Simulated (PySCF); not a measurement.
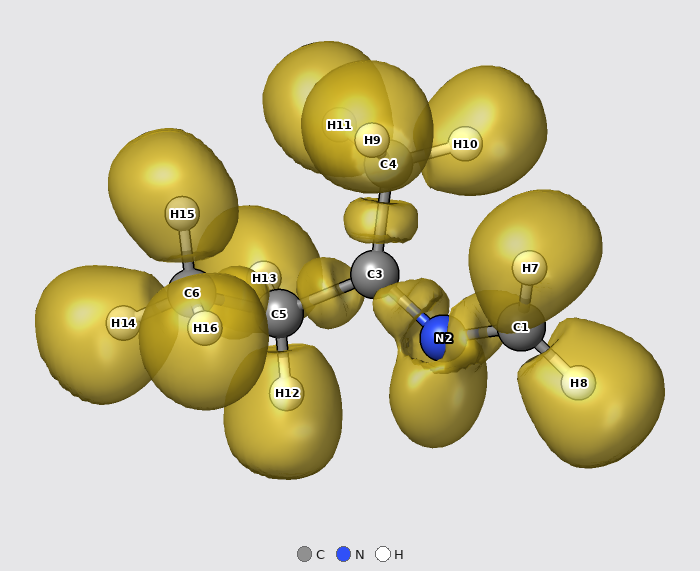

*C5H10N (doublet). Isosurface of the ELF at 0.75 (yellow), seen at an oblique angle. Core shells and regions of very low density are left out.*

Geometry: GFN2-xTB.

Theory: UKS B3LYP, pcH-1 on C H N, non-relativistic, mean-field spin-orbit, GIAO in PySCF.

```xyz
16

C     2.3253   -1.1210   -0.3135
N     1.1845   -0.7322   -0.7895
C     0.3355    0.1249   -0.3070
C     0.6977    1.1472    0.7287
C    -1.0590    0.1107   -0.8472
C    -2.0744   -0.3123    0.2194
H     2.6112   -1.0249    0.7298
H     2.9902   -1.6456   -0.9777
H     0.6390    0.7045    1.7262
H     1.7213    1.4903    0.5813
H     0.0235    1.9986    0.6880
H    -1.1009   -0.5847   -1.6860
H    -1.3235    1.1093   -1.2086
H    -3.0769   -0.3272   -0.2014
H    -2.0625    0.3791    1.0587
H    -1.8387   -1.3081    0.5874
```

Where are the electrons localised?

Answer. The surface consists of three regions between bonded C–C atoms (shared pairs), ten regions around hydrogen nuclei and one region on N in which the atom's valence shell and bonds are merged.

Values along some short contacts:
C–N (1.30 Å): the ELF peaks at about 0.90 between the atoms; localised, covalent bonding. C–C (1.50 Å): the ELF peaks at about 0.95 between the atoms: localised, covalent bonding.

The PySCF run behind this (16 atoms in its input) took 75 s of wall time on one thread of Arm Neoverse N1, with a peak memory of 0.92 GiB. The host was shared, so the time is rough.
